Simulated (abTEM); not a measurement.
# Atom columns of ZrIr along [001]: a STEM simulation

ZrIr, cubic, space group Pm3̄m (No. 221), with a = 3.304 Å. Multislice simulation (abTEM) with 200 keV electrons focused to a probe of 18 mrad half-angle, through 20 Å of crystal along [001], with the atoms at rest. The potential is that of free atoms plus the change by bonding from a density by PBE in GPAW (a 450 eV cutoff and 7 × 7 × 7 k-points). The annular bright-field detector collects from 9 to 18 mrad. Symbols in the lower left quarter mark the atom columns.

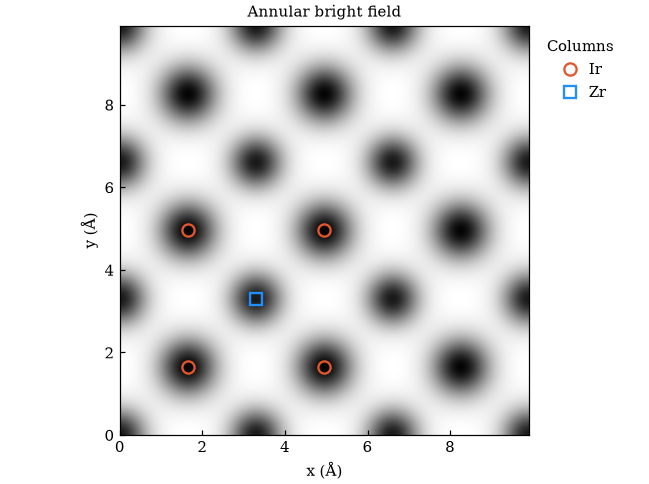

In the annular bright field atoms are dark: the Ir column lies about 39 % under the open gap and Zr about 36 %.

Whether ZrIr takes this structure at room conditions isn't tested here.

The run (abTEM, STEM image, ZrIr) took 8.6 s on 1 thread of Intel Xeon at 2.80GHz (Skylake/Cascade Lake), shared host.
